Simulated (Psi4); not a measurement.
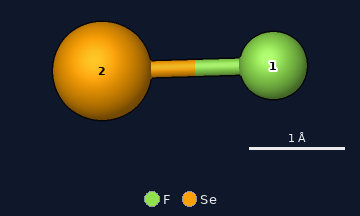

**Figure 1.** The structure (ball-and-stick view, seen at a tilt; atoms are numbered from 1 in the order of the input). Bond lengths as drawn: F–Se 1.81 Å.

**SeF: single-point calculation (part 1 of 2)**

SeF (Selenium monofluoride), multiplicity 2, SMILES F[Se], computed with MP2/CBS, UHF (Psi4 1.11).

The geometry comes from this level: GFN2-xTB.

**Output**
```
Psi4 1.11 release

    SCF Algorithm Type (re)set to DF.

   => Loading Basis Set <=

    Name: JUN-CC-PVQZ
    Role: ORBITAL
    Keyword: BASIS

         ---------------------------------------------------------
                                   SCF
                              UHF Reference
                        1 Threads,   1525 MiB Core
         ---------------------------------------------------------

  ==> Geometry <==

    Molecular point group: c2v
    Full point group: C_inf_v

    Geometry (in Bohr), charge = 0, multiplicity = 2:

       Center              X                  Y                   Z               Mass
    ------------   -----------------  -----------------  -----------------  -----------------
         F            0.000000000000     0.000000000000    -2.759804703542    18.998403162730
         SE           0.000000000000     0.000000000000     0.656083138096    79.916521800000

  Running in c2v symmetry.

  Rotational constants: A = ************  B =      0.33612  C =      0.33612 [cm^-1]
  Rotational constants: A = ************  B =  10076.64321  C =  10076.64321 [MHz]
  Nuclear repulsion =   89.581395580363022

  Charge       = 0
  Multiplicity = 2
  Electrons    = 43
  Nalpha       = 22
  Nbeta        = 21

  ==> Algorithm <==

  SCF Algorithm Type is DF.
  DIIS enabled.
  MOM disabled.
  Fractional occupation disabled.
  Guess Type is SAD.
  Energy threshold   = 1.00e-08
  Density threshold  = 1.00e-08
  Integral threshold = 1.00e-12

  ==> Primary Basis <==

  Basis Set: JUN-CC-PVQZ
    Blend: JUN-CC-PVQZ
    Number of shells: 43
    Number of basis functions: 155
    Number of Cartesian functions: 194
    Spherical Harmonics?: true
    Max angular momentum: 4

   => Loading Basis Set <=

    Name: CC-PVTZ-JKFIT
    Role: JKFIT
    Keyword: DF_BASIS_SCF

  ==> Integral Setup <==

  DFHelper Memory: AOs need 0.057 GiB; user supplied 1.118 GiB.
  SCF_SUBTYPE=INCORE selected. In-core MEM_DF algorithm will be used.
  Using in-core AOs.

  ==> MemDFJK: Density-Fitted J/K Matrices <==

    J tasked:                   Yes
    K tasked:                   Yes
    wK tasked:                   No
    Memory [MiB]:              1144
    Algorithm:                 Core
    Schwarz Cutoff:           1E-12
    Mask sparsity (%):       0.0000
    Fitting Condition:        1E-10

   => Auxiliary Basis Set <=

  Basis Set: CC-PVTZ-JKFIT
    Blend: CC-PVTZ-JKFIT
    Number of shells: 76
    Number of basis functions: 286
    Number of Cartesian functions: 365
    Spherical Harmonics?: true
    Max angular momentum: 4

  Minimum eigenvalue in the overlap matrix is 3.7125731940E-04.
  Reciprocal condition number of the overlap matrix is 6.9226196256E-05.
    Using symmetric orthogonalization.

  ==> Pre-Iterations <==

  SCF Guess: Superposition of Atomic Densities via on-the-fly atomic UHF (no occupation information).

   -------------------------
    Irrep   Nso     Nmo
   -------------------------
     A1        62      62
     A2        19      19
     B1        37      37
     B2        37      37
   -------------------------
    Total     155     155
   -------------------------

  ==> Iterations <==

                           Total Energy        Delta E     RMS |[F,P]|

   @DF-UHF iter SAD: -2495.76010122616344   -2.49576e+03   0.00000e+00
   @DF-UHF iter   1: -2498.93557994050161   -3.17548e+00   2.00069e-02 ADIIS/DIIS
   @DF-UHF iter   2: -2499.23112562434289   -2.95546e-01   1.11419e-02 ADIIS/DIIS
   @DF-UHF iter   3: -2499.33235293983989   -1.01227e-01   8.61862e-04 ADIIS/DIIS
   @DF-UHF iter   4: -2499.33393011481212   -1.57717e-03   3.40933e-04 ADIIS/DIIS
   @DF-UHF iter   5: -2499.33432094740147   -3.90833e-04   9.42299e-05 DIIS
   @DF-UHF iter   6: -2499.33441621024849   -9.52628e-05   4.13572e-05 DIIS
   @DF-UHF iter   7: -2499.33443637104483   -2.01608e-05   1.57108e-05 DIIS
   @DF-UHF iter   8: -2499.33443938961045   -3.01857e-06   5.06953e-06 DIIS
   @DF-UHF iter   9: -2499.33443967166249   -2.82052e-07   1.19967e-06 DIIS
   @DF-UHF iter  10: -2499.33443968908659   -1.74241e-08   3.80734e-07 DIIS
   @DF-UHF iter  11: -2499.33443969115569   -2.06910e-09   1.37189e-07 DIIS
   @DF-UHF iter  12: -2499.33443969150403   -3.48336e-10   7.85692e-08 DIIS
   @DF-UHF iter  13: -2499.33443969166274   -1.58707e-10   4.66417e-08 DIIS
   @DF-UHF iter  14: -2499.33443969173095   -6.82121e-11   2.08010e-08 DIIS
   @DF-UHF iter  15: -2499.33443969174414   -1.31877e-11   7.51976e-09 DIIS
  Energy and wave function converged.

  ==> Post-Iterations <==

   @Spin Contamination Metric:   1.308635057E-02
   @S^2 Expected:                7.500000000E-01
   @S^2 Observed:                7.630863506E-01
   @S   Expected:                5.000000000E-01
   @S   Observed:                5.000000000E-01

    Orbital Energies [Eh]
    ---------------------

    Alpha Occupied:

       1A1  -460.924502     2A1   -60.722636     1B1   -54.327029
       3A1   -54.323723     1B2   -54.320748     4A1   -26.297580
       5A1    -8.988361     2B1    -6.728318     6A1    -6.719930
       2B2    -6.707747     7A1    -2.716604     3B1    -2.715199
       3B2    -2.700706     1A2    -2.698594     8A1    -2.694648
       9A1    -1.569390    10A1    -0.937338     4B1    -0.671932
       4B2    -0.662342    11A1    -0.628172     5B1    -0.453342
       5B2    -0.391357

    Alpha Virtual:

      12A1     0.021090    13A1     0.057815     6B1     0.060663
       6B2     0.065713    14A1     0.093721    15A1     0.154386
       2A2     0.163283    16A1     0.166438     7B1     0.179351
       7B2     0.186952     8B1     0.239007     8B2     0.243257
      17A1     0.244278     9B1     0.303245    18A1     0.310451
       9B2     0.320550    19A1     0.344504    20A1     0.432856
       3A2     0.434379    10B1     0.464450    21A1     0.469140
       4A2     0.469443    11B1     0.474041    10B2     0.474065
      11B2     0.488799    22A1     0.503481    23A1     0.538748
      12B1     0.569449    12B2     0.582378    24A1     0.718601
       5A2     0.802621    25A1     0.803065    13B1     0.821999
      26A1     0.825796    13B2     0.826064    14B1     1.061389
      27A1     1.081235    14B2     1.095049    28A1     1.175187
      15B1     1.179202    15B2     1.201557     6A2     1.203905
      29A1     1.206514    16B1     1.227234     7A2     1.230745
      30A1     1.234047    16B2     1.241312    17B1     1.243287
      17B2     1.255489    31A1     1.336161    18B1     1.369630
      18B2     1.391986    32A1     1.498843    33A1     1.775382
      19B1     1.895357    19B2     1.895358    34A1     1.991143
       8A2     2.020154    35A1     2.020480     9A2     2.163870
      36A1     2.163912    20B1     2.183298    20B2     2.194970
      37A1     2.419240    21B1     2.422926    21B2     2.437369
      38A1     2.614770    10A2     2.646568    39A1     2.646569
      22B1     2.684229    22B2     2.684270    11A2     2.818356
      40A1     2.819655    23B1     2.836615    23B2     2.836795
      24B1     2.936161    24B2     2.965943    41A1     2.990280
      12A2     3.008230    42A1     3.014733    43A1     3.115503
      25B1     3.175135    25B2     3.203819    13A2     3.356887
      44A1     3.357251    26B1     3.510464    26B2     3.536698
      27B1     3.554494    27B2     3.581840    45A1     3.604921
      46A1     3.765494    28B1     3.874737    28B2     3.896541
      47A1     5.104443    29B1     5.533633    29B2     5.533633
      48A1     5.613536    14A2     5.613594    49A1     5.652055
      30B1     5.786580    30B2     5.791551    15A2     5.832809
      50A1     5.832824    31B1     6.084110    31B2     6.090490
      51A1     6.159921    52A1     6.653986    53A1    11.337319
      32B1    12.000865    32B2    12.000866    54A1    12.016644
      16A2    12.016673    55A1    12.021687    17A2    12.021688
      33B1    12.131838    33B2    12.136081    56A1    12.201541
      34B1    13.205236    34B2    13.210915    57A1    13.961121
      35B1    15.902291    35B2    15.902292    58A1    15.945422
      18A2    15.945451    36B1    16.050202    36B2    16.054972
      59A1    16.166728    60A1    16.824646    19A2    16.824658
      37B1    16.974763    37B2    16.979757    61A1    17.256546
      62A1    54.529915

    Beta Occupied:

       1A1  -460.920961     2A1   -60.720922     3A1   -54.322906
       1B2   -54.319802     1B1   -54.317600     4A1   -26.294653
       5A1    -8.981331     6A1    -6.718820     2B2    -6.706194
       2B1    -6.703062     7A1    -2.711004     3B1    -2.708381
       3B2    -2.700640     1A2    -2.691640     8A1    -2.690733
       9A1    -1.561220    10A1    -0.857286     4B2    -0.659083
       4B1    -0.635980    11A1    -0.610684     5B2    -0.373808

    Beta Virtual:

       5B1    -0.022120    12A1     0.030324    13A1     0.061050
       6B2     0.066150     6B1     0.071826    14A1     0.100914
      15A1     0.159969     2A2     0.172464    16A1     0.172921
       7B1     0.186884     7B2     0.187089     8B1     0.243021
       8B2     0.243522    17A1     0.246077    18A1     0.313809
       9B2     0.322866     9B1     0.335087    19A1     0.347474
      20A1     0.471963     3A2     0.471991     4A2     0.475670
      21A1     0.475868    10B2     0.479943    10B1     0.479977
      11B2     0.490427    11B1     0.504838    22A1     0.515479
      23A1     0.541857    12B1     0.576863    12B2     0.582839
      24A1     0.722988     5A2     0.803785    25A1     0.803928
      13B1     0.825469    13B2     0.826263    26A1     0.831583
      27A1     1.083009    14B2     1.100080    14B1     1.107031
      28A1     1.190379    15B1     1.202573    15B2     1.205996
       6A2     1.239094    29A1     1.239583    30A1     1.253190
       7A2     1.253224    16B2     1.255437    16B1     1.257848
      17B2     1.270911    17B1     1.270950    31A1     1.344543
      18B1     1.387178    18B2     1.393281    32A1     1.508697
      33A1     1.783504    19B2     1.895844    19B1     1.895844
      34A1     1.998941     8A2     2.023938    35A1     2.024006
       9A2     2.166562    36A1     2.166575    20B1     2.191120
      20B2     2.195407    37A1     2.424531    21B1     2.432460
      21B2     2.438689    38A1     2.624112    10A2     2.665895
      39A1     2.665896    22B2     2.696827    22B1     2.696830
      11A2     2.835702    40A1     2.835779    23B1     2.864100
      23B2     2.864115    24B1     2.955234    24B2     2.967813
      41A1     3.000262    12A2     3.016355    42A1     3.018534
      43A1     3.118914    25B1     3.189748    25B2     3.203963
      44A1     3.377195    13A2     3.377243    26B1     3.531712
      26B2     3.538151    27B1     3.578295    27B2     3.585797
      45A1     3.608987    46A1     3.769270    28B1     3.888760
      28B2     3.898313    47A1     5.107235    29B1     5.535300
      29B2     5.535300    48A1     5.614305    14A2     5.614357
      49A1     5.652945    30B1     5.787885    30B2     5.791357
      15A2     5.838673    50A1     5.838680    31B1     6.088967
      31B2     6.090581    51A1     6.161595    52A1     6.656055
      53A1    11.346002    32B1    12.001727    32B2    12.001728
      54A1    12.017316    16A2    12.017332    55A1    12.023000
      17A2    12.023000    33B1    12.132863    33B2    12.135959
      56A1    12.202477    34B2    13.212253    34B1    13.212827
      57A1    13.961576    35B1    15.905356    35B2    15.905356
      58A1    15.947188    18A2    15.947195    36B1    16.052271
      36B2    16.054883    59A1    16.167326    60A1    16.828791
      19A2    16.828791    37B1    16.978148    37B2    16.979611
      61A1    17.257161    62A1    54.531666

    Final Occupation by Irrep:
             A1    A2    B1    B2
    DOCC [    11,    1,    4,    5 ]
    SOCC [     0,    0,    1,    0 ]
    NA   [    11,    1,    5,    5 ]
    NB   [    11,    1,    4,    5 ]

  @DF-UHF Final Energy: -2499.33443969174414

   => Energetics <=

    Nuclear Repulsion Energy =             89.5813955803630222
    One-Electron Energy =               -3660.7247612188948551
    Two-Electron Energy =                1071.8089259467878946
    Total Energy =                      -2499.3344396917441372

  UHF NO Occupations:
  HONO-2 :    5 B2 1.9993378
  HONO-1 :   11 A1 1.9945624
  HONO-0 :    5 B1 1.0000000
  LUNO+0 :   12 A1 0.0054376
  LUNO+1 :    6 B2 0.0006622
  LUNO+2 :    6 B1 0.0002770
  LUNO+3 :   13 A1 0.0001426

Computation Completed

Properties will be evaluated at   0.000000,   0.000000,   0.000000 [a0]

Properties computed using the SCF density matrix

 Multipole Moments:

 ------------------------------------------------------------------------------------
     Multipole            Electronic (a.u.)      Nuclear  (a.u.)        Total (a.u.)
 ------------------------------------------------------------------------------------

 L = 1.  Multiply by 2.5417464519 to convert [e a0] to [Debye]
 Dipole X            :          0.0000000            0.0000000            0.0000000
 Dipole Y            :          0.0000000            0.0000000            0.0000000
 Dipole Z            :          3.3882414           -2.5314156            0.8568258
 Magnitude           :                                                    0.8568258

 ------------------------------------------------------------------------------------

	total time  =          7 seconds =       0.12 minutes

  //>>>>>>>>>>>>>>>>>>>>>>>>>>>>>>>>>>>//
  //               DFMP2               //
  //<<<<<<<<<<<<<<<<<<<<<<<<<<<<<<<<<<<//

   => Loading Basis Set <=

    Name: (JUN-CC-PVQZ AUX)
    Role: RIFIT
    Keyword: DF_BASIS_MP2

	 --------------------------------------------------------
	                          DF-MP2
	      2nd-Order Density-Fitted Moller-Plesset Theory
	              UMP2 Wavefunction,   1 Threads

	 --------------------------------------------------------

	 --------------------------------------------------------
	                 NBF =   155, NAUX =   408
	 --------------------------------------------------------
	   CLASS    FOCC     OCC    AOCC    AVIR     VIR    FVIR
	   ALPHA       0      22      22     133     133       0
	    BETA       0      21      21     134     134       0
	 --------------------------------------------------------
```

Timing: the Psi4 run behind this (2 atoms in its input) needed 20 s of wall time on one thread of Intel Xeon Platinum 8259CL (Skylake/Cascade Lake). The host was shared, so the time is rough.
